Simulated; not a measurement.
# Calculations on CH₄BFS

### Relaxation

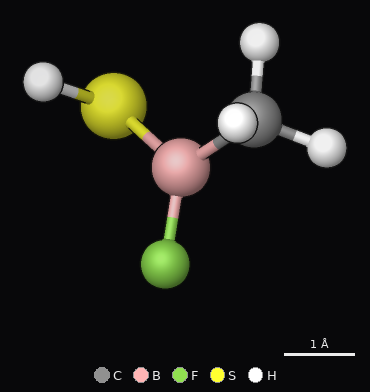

CH4BFS, before the relaxation. A ball-and-stick model, seen at a tilt.

The run was meant to prepare an end point of a later path (torsion) calculation, from a guessed geometry; whether the relaxed structure still is that end point isn't judged here.

Level of theory: RHF/def2-SVP.

Input file:
```yaml
crystal:
  periodic: [false, false, false]
  atoms:
    - { symbol: C, position_ang: [-0.0036, 0.9686, -0.1407] }
    - { symbol: B, position_ang: [0.4529, -0.492, -0.1085] }
    - { symbol: F, position_ang: [1.8129, -0.7687, 0.1578] }
    - { symbol: S, position_ang: [-0.6682, -1.8983, -0.4133] }
    - { symbol: H, position_ang: [0.134, 1.487, 0.8126] }
    - { symbol: H, position_ang: [0.4988, 1.5815, -0.9427] }
    - { symbol: H, position_ang: [-1.1117, 1.044, -0.3724] }
    - { symbol: H, position_ang: [-1.0229, -1.9792, 0.9514] }
basis:
  gaussian: { orbitals: def2-SVP }
hamiltonian:
  xc: hf
relax:
  f_tol: 0.015
  max_steps: 40
output:
  orbitals: {}
```

Command:
```bash
dft run input.yaml --threads 1 --pin off --max-ram 2048MiB --backend cpu --events-out ev --progress --plain --runs-dir out
```

Where does the relaxation end?

Answer. The energy falls by 85.5 kJ/mol in 19 accepted moves (20 points after the start). The largest force component goes from 3.7 to 0.0023 eV/Å. The line search rejected the trial step at point 12 of the run, counted from 0. The forces were under the threshold at step 13 (counted from 0), but the run went on from there. The largest move after the best rigid fit is that of H8, 1.00 Å. Largest moves by element: H 1.00 Å, S 0.72 Å, F 0.25 Å, B 0.19 Å, C 0.09 Å. Some distances before and after: B2–F3 1.413 → 1.322 Å, S4–H8 1.412 → 1.333 Å, C1–B2 1.531 → 1.572 Å, C1–H6 1.127 → 1.094 Å. Among the angles between lasting bonds that change: B2–S4–H8 92.1° → 98.0°, B2–C1–H6 113.6° → 109.0°, B2–C1–H5 113.4° → 108.9°. Among other motions, groups turn about B2–S4 by about 90°.

Step by step:

```csv
step,"E − E(0), kJ/mol","largest force component, eV/Å",note
0,0.00,3.7177,
1,-31.15,2.0550,
2,-36.65,0.5927,
3,-40.10,0.7677,
4,-45.18,1.2759,
5,-62.53,0.9279,
6,-75.84,0.5310,
7,-82.30,0.4703,
8,-83.37,0.4040,
9,-84.43,0.3838,
10,-85.37,0.0829,
11,-85.43,0.0939,
12,-85.32,0.1872,rejected
13,-85.46,0.0114,
14,-85.47,0.0541,
15,-85.49,0.0484,
16,-85.52,0.0108,
17,-85.53,0.0161,
18,-85.53,0.0266,
19,-85.53,0.0162,
20,-85.54,0.0023,
```

Final geometry:

```xyz
8

C    -0.0496    0.9183   -0.0789
B     0.5912   -0.5145    0.0123
F     1.9089   -0.6196   -0.0254
S    -0.2960   -2.0948    0.1702
H     0.3288    1.5293    0.7460
H     0.2850    1.3999   -1.0024
H    -1.1380    0.9347   -0.0524
H    -1.5381   -1.6104    0.1748
```

After the run, drawn alike:

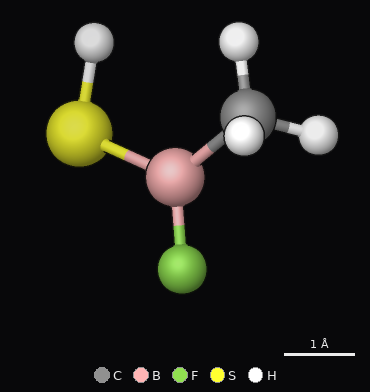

Limits of the set-up: Hartree-Fock leaves out electron correlation.

### Relaxation

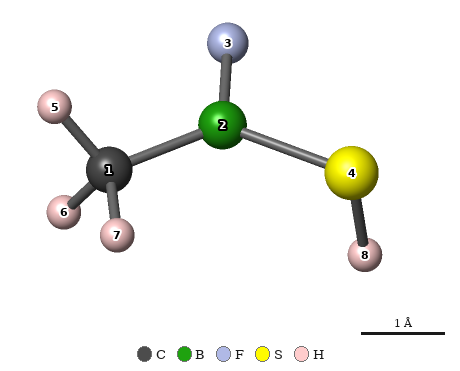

Starting structure of CH4BFS. A ball-and-stick model, seen at a tilt.

The run was meant to prepare an end point of a later path (torsion) calculation, from a guessed geometry; whether the relaxed structure still is that end point isn't judged here.

All numbers below come from RHF/def2-SVP.

Input
```yaml
crystal:
  periodic: [false, false, false]
  atoms:
    - { symbol: C, position_ang: [-0.0036, 0.9686, -0.1407] }
    - { symbol: B, position_ang: [0.4529, -0.492, -0.1085] }
    - { symbol: F, position_ang: [1.8129, -0.7687, 0.1578] }
    - { symbol: S, position_ang: [-0.6682, -1.8983, -0.4133] }
    - { symbol: H, position_ang: [0.134, 1.487, 0.8126] }
    - { symbol: H, position_ang: [0.4988, 1.5815, -0.9427] }
    - { symbol: H, position_ang: [-1.1117, 1.044, -0.3724] }
    - { symbol: H, position_ang: [-0.37783, -1.89809, -1.79549] }
basis:
  gaussian: { orbitals: def2-SVP }
hamiltonian:
  xc: hf
relax:
  f_tol: 0.015
  max_steps: 40
```

Command:
```bash
dft run input.yaml --threads 1 --pin off --max-ram 2048MiB --backend cpu --events-out ev --progress --plain --runs-dir out
```

> Where does the relaxation end?

H8 moves most after the best rigid fit: 1.13 Å. By element the largest moves are H 1.13 Å, S 0.64 Å, F 0.43 Å, B 0.32 Å, C 0.14 Å. Among the contacts that change: B2–F3 1.413 → 1.323 Å, S4–H8 1.412 → 1.335 Å, C1–B2 1.531 → 1.571 Å, C1–H6 1.127 → 1.094 Å. Among the angles between lasting bonds that change: B2–S4–H8 92.1° → 98.1°, B2–C1–H5 113.4° → 109.0°, B2–C1–H6 113.6° → 109.5°. Among other motions, groups turn about B2–S4 by about 90°. Over 11 accepted moves (12 points after the start) the energy falls by 0.921 eV. Largest force component: 3.7 eV/Å at the start, 0.013 eV/Å at the end. The line search rejected the trial step at point 9 of the run, counted from 0. Cost: 23 s on 1 thread of Arm Neoverse V2, on a shared host, peak memory 0.14 GiB.

Step by step:

```tsv
step	E − E(0), eV	largest force component, eV/Å	note
0	0.0000	3.7265	
1	-0.3178	1.9647	
2	-0.3187	1.4083	
3	-0.4546	0.4031	
4	-0.5421	1.0214	
5	-0.6256	1.3722	
6	-0.8026	0.8577	
7	-0.8921	0.4750	
8	-0.9186	0.1420	
9	-0.9098	0.5302	rejected
10	-0.9206	0.0375	
11	-0.9210	0.0090	
12	-0.9211	0.0131
```

The structure at the end:

```xyz
8

C    -0.0466    1.0922   -0.0994
B     0.3642   -0.3937   -0.4002
F     1.6214   -0.7666   -0.2266
S    -0.8364   -1.6305   -0.9737
H     0.1611    1.3133    0.9523
H     0.5736    1.7700   -0.6930
H    -1.0953    1.3103   -0.2992
H    -0.0047   -2.6711   -1.0629
```

After the run, drawn alike:

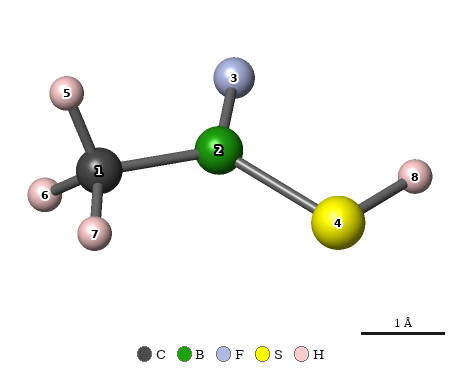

Limits of the set-up: Hartree-Fock leaves out electron correlation.

### Path

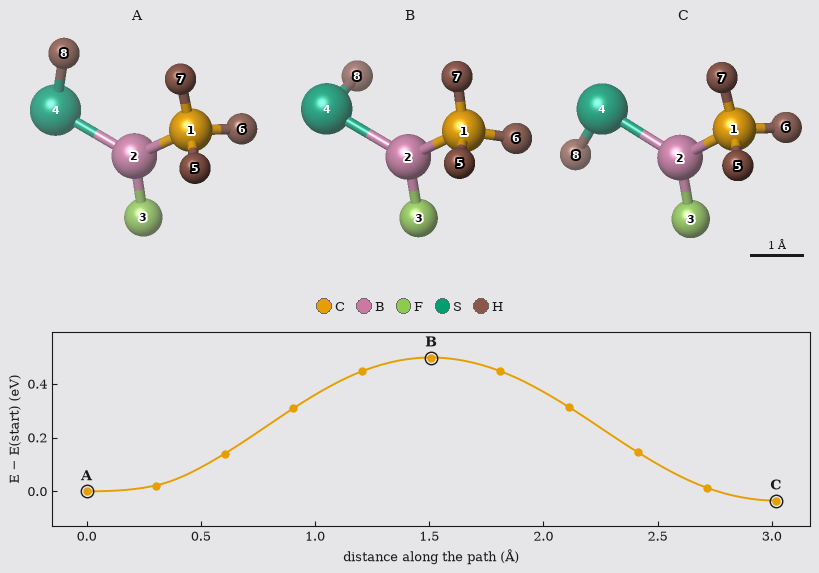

NEB run on CH4BFS. Images are numbered from 0 (start) to 10 (end). Frames A to C are images 0, 5, 10. A ball-and-stick model, seen at a tilt.

Level of theory: RHF/def2-SVP. Settings: 9 movable images; climbing image; force threshold 0.05 eV/Å; iteration limit 60; starting path by image-dependent pair potential.

Question: What happens along the path, and what is the barrier?

Answer: The motion is a rotation about the B2–S4 bond by about 180°. No bond forms or breaks between the ends. Among the angles between lasting bonds that change up to the highest image: B2–S4–H8 98.0° → 93.4°, F3–B2–S4 114.8° → 117.1°. Forward barrier 0.50 eV, backward barrier 0.53 eV, with image 5 at the top; the reaction energy is −0.03 eV. The band converged in 6 iterations. The largest component of the band force went from 1.2 to 0.04 eV/Å. The climbing image converged on the top of the path. Its vibrational analysis gives 2 imaginary modes over 30i cm⁻¹, so it isn't confirmed as a transition state.

Limits of the set-up: Hartree-Fock leaves out electron correlation.

Cost: 70 s on 1 thread of Arm Neoverse V2 (shared host), peak memory 0.14 GiB.
